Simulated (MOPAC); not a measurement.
# C2H4ClNSi (SMILES C=C1N[SiH]1Cl) at PM6

Aim: a geometry optimisation of C2H4ClNSi. 

The results are computed with MOPAC 23.2.5.

10 further runs of the same task are left out: 10 set aside as unsound or not needed.

## 1. Starting point

C2H4ClNSi: 9 atoms, total charge 0, spin state singlet. SMILES: `C=C1N[SiH]1Cl`. All atoms were displaced at random from a relaxed shape. The run starts from this shape.

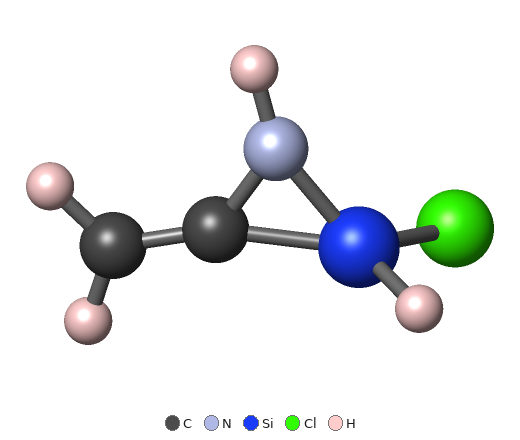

The structure, seen from a chosen angle (carbon dark grey, nitrogen light blue, silicon blue, chlorine green, hydrogen pink).

## 2. A structure relaxation at PM6

File calc.mop:

```
gnorm=0.02 cycles=300 mullik disp gradients ef pm6 aux(precision=6) threads=1
C2H4ClNSi charge 0
C=C1N[SiH]1Cl
C      1.488667     0.022378    -0.902644
C      0.406406    -0.017827    -0.125604
N     -0.510641    -0.969124     0.272636
Si    -0.989202     0.518250     0.879248
Cl    -2.587996     1.510776     0.064279
H      2.030931     0.962539    -1.038852
H      1.888348    -0.860003    -1.415271
H     -0.649887    -1.958699    -0.067709
H     -1.005024     0.767329     2.311502
```

The run is started by

```sh
mopac calc.mop
```

calc.out:

```text
MOPAC v23.2.5
PM6 CALCULATION RESULTS
[...]
 *  GNORM      - EXIT WHEN GRADIENT NORM DROPS BELOW 0.020
[...]
           Empirical Formula: C2 H4 N Si Cl  =     9 atoms
      MOLECULAR POINT GROUP   :   C1
[...]
 CYCLE:     1 TIME:   0.000 TIME LEFT:  2.00D  GRAD.:   165.029 HEAT:-0.9310069
[...]
 CYCLE:    34 TIME:   0.000 TIME LEFT:  2.00D  GRAD.:     0.038 HEAT: -8.552849
[...]
     SCF FIELD WAS ACHIEVED
[...]
                              SUM =         -8.56127 KCAL/MOL = FINAL HEAT OF FORMATION
          TOTAL ENERGY            =       -806.74696 EV
          ELECTRONIC ENERGY       =      -2504.16014 EV
          CORE-CORE REPULSION     =       1697.41318 EV
          COSMO AREA              =        133.57 SQUARE ANGSTROMS
          COSMO VOLUME            =        122.50 CUBIC ANGSTROMS
          GRADIENT NORM           =          0.03771          =       0.01257 PER ATOM
          IONIZATION POTENTIAL    =          9.001030 EV
          HOMO LUMO ENERGIES (EV) =         -9.001 -0.428
          NO. OF FILLED LEVELS    =         14
          MOLECULAR WEIGHT        =        105.5988         POINT GROUP:  C1
[...]
                             CARTESIAN COORDINATES
   1    C        1.507217528     0.006549964    -0.894630879
   2    C        0.410017405     0.075456223    -0.152418411
   3    N       -0.531037874    -0.998488088     0.270513967
   4   Si       -1.052683198     0.487237484     0.846286722
   5   Cl       -2.584538646     1.536937626     0.102371287
   6    H        2.104532956     0.875868357    -1.121505968
   7    H        1.891970255    -0.902240408    -1.329132733
   8    H       -0.451306095    -1.955258760    -0.001471333
   9    H       -0.966700004     0.743427226     2.262669005
           Empirical Formula: C2 H4 N Si Cl  =     9 atoms
      MOLECULAR POINT GROUP   :   C1
[...]
              NET ATOMIC CHARGES AND DIPOLE CONTRIBUTIONS
  ATOM NO.   TYPE          CHARGE      No. of ELECS.   s-Pop       p-Pop       d-Pop
    1          C          -0.476972        4.4770     1.10815     3.36882
    2          C           0.034212        3.9658     1.14994     2.81584
    3          N          -0.469038        5.4690     1.51761     3.95143
    4         Si           0.441044        3.5590     1.07636     1.44624     1.03636
    5         Cl          -0.136071        7.1361     1.99213     5.14203     0.00191
    6          H           0.171233        0.8288     0.82877
    7          H           0.162859        0.8371     0.83714
    8          H           0.251539        0.7485     0.74846
    9          H           0.021194        0.9788     0.97881
 DIPOLE           X         Y         Z       TOTAL
 POINT-CHG.    -0.163     0.002     1.407     1.417
 HYBRID        -0.291    -0.844    -0.842     1.227
 SUM           -0.454    -0.841     0.565     1.110
[...]
 * JOB ENDED NORMALLY *
[...]
```

Run time: 0.1 s. Hardware: 1 thread of Intel Xeon 6975P-C (Granite Rapids), shared host.

The path in brief:

| step | energy from the first frame kept (eV) | largest force (eV/Å) |
| --- | --- | --- |
| 0 | 0.0000 | 5.0410 |
| 2 | -0.1801 | 2.4045 |
| 4 | -0.2755 | 0.4640 |
| 6 | -0.2896 | 0.6695 |
| 8 | -0.3049 | 0.7148 |
| 10 | -0.3186 | 0.1535 |
| 12 | -0.3252 | 0.2614 |
| 14 | -0.3285 | 0.0945 |
| 16 | -0.3297 | 0.0665 |
| 18 | -0.3299 | 0.0806 |
| 20 | -0.3305 | 0.0127 |
| 22 | -0.3306 | 0.0092 |
| 24 | -0.3306 | 0.0043 |
| 26 | -0.3305 | 0.0023 |
| 28 | -0.3305 | 0.0036 |
| 30 | -0.3305 | 0.0053 |
| 32 | -0.3305 | 0.0011 |
| 33 | -0.3305 | 0.0008 |

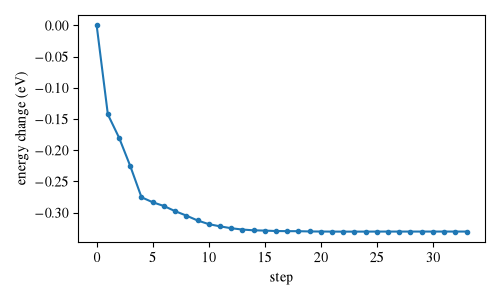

Energy along the run.

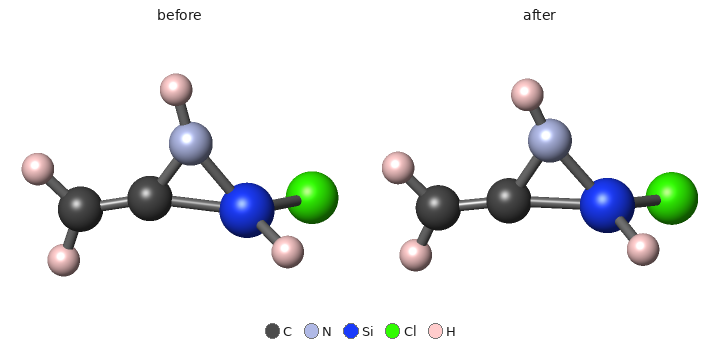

Before and after, at one scale.

After the run. Bond lengths: C1–C2 1.326 Å, C2–N3 1.489 Å, C2–Si4 1.818 Å, N3–Si4 1.677 Å, Si4–Cl5 2.000 Å, C1–H6 1.079 Å, C1–H7 1.078 Å, N3–H8 0.998 Å, Si4–H9 1.442 Å. Some angles: C1–C2–N3 130.1°, C1–C2–Si4 169.9°, N3–C2–Si4 59.9°, C2–N3–Si4 69.8°, C2–Si4–N3 50.2°, C2–Si4–Cl5 122.0°, N3–Si4–Cl5 125.1°, C2–C1–H6 122.3°, C2–C1–H7 124.4°, C2–N3–H8 124.3°.

## 3. Results

Level: PM6.

| quantity | value |
| --- | --- |
| total energy at the end | -29.64740 Eh |
| dipole moment | 1.11 D |
| HOMO energy | -9.00 eV |
| LUMO energy | -0.43 eV |
| HOMO–LUMO gap | 8.57 eV |
| heat of formation | -8.6 kcal/mol |

What this shows: At the final geometry: Bond lengths: C1–C2 1.326 Å, C2–N3 1.489 Å, C2–Si4 1.818 Å, N3–Si4 1.677 Å, Si4–Cl5 2.000 Å, C1–H6 1.079 Å, C1–H7 1.078 Å, N3–H8 0.998 Å, Si4–H9 1.442 Å. Some angles: C1–C2–N3 130.1°, C1–C2–Si4 169.9°, N3–C2–Si4 59.9°, C2–N3–Si4 69.8°, C2–Si4–N3 50.2°, C2–Si4–Cl5 122.0°, N3–Si4–Cl5 125.1°, C2–C1–H6 122.3°, C2–C1–H7 124.4°, C2–N3–H8 124.3°. The optimisation took 33 steps and changed the energy by -0.331 eV.
